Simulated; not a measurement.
```yaml
crystal:
  lattice:
    - [4.64532, 0.00000, 0.00000]
    - [-2.32266, 4.02297, 0.00000]
    - [0.00000, 0.00000, 19.04911]
  atoms:
    - { symbol: In, position: [0.33333, 0.66667, 0.27689] }
    - { symbol: Sb, position: [0.66667, 0.33333, 0.23623] }
    - { symbol: In, position: [0.44444, 0.11111, 0.53279] }
    - { symbol: Sb, position: [0.77778, 0.77778, 0.49213] }
```

A point of a scan over the structure, not its minimum; PAW files of the earlier set (soft_1).

These are results of DFT PBE+D3(BJ), scalar-relativistic, plane waves, PAW, not measurements.

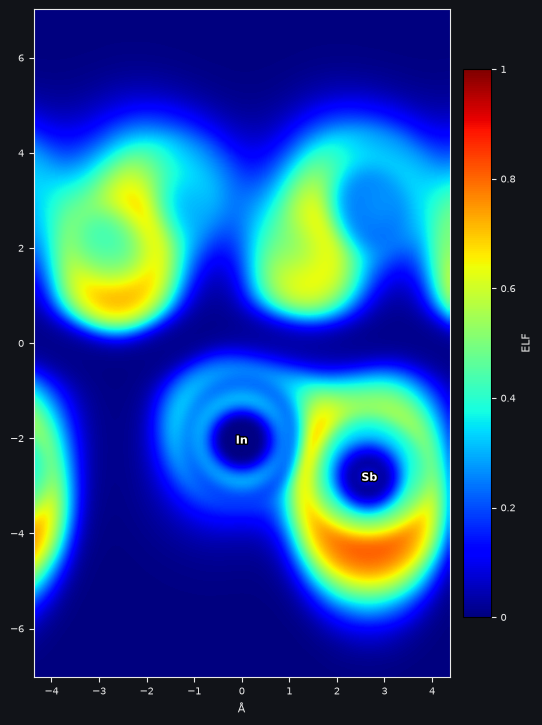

InSb (slab). ELF on the (110) plane of the calculation cell, a cut from vacuum to vacuum.

> Read the bonding off the picture.

The plane passes through In and Sb nuclei.
In–Sb (2.79 Å): the ELF is about 0.60 at the midpoint.

The PBE+D3(BJ) single point behind this (4 atoms in its input) took 10 s (wall time) on one thread of AMD EPYC 9R45 (Zen 5), with a peak memory of 0.58 GiB. The host was shared with other jobs. The program was a development build.
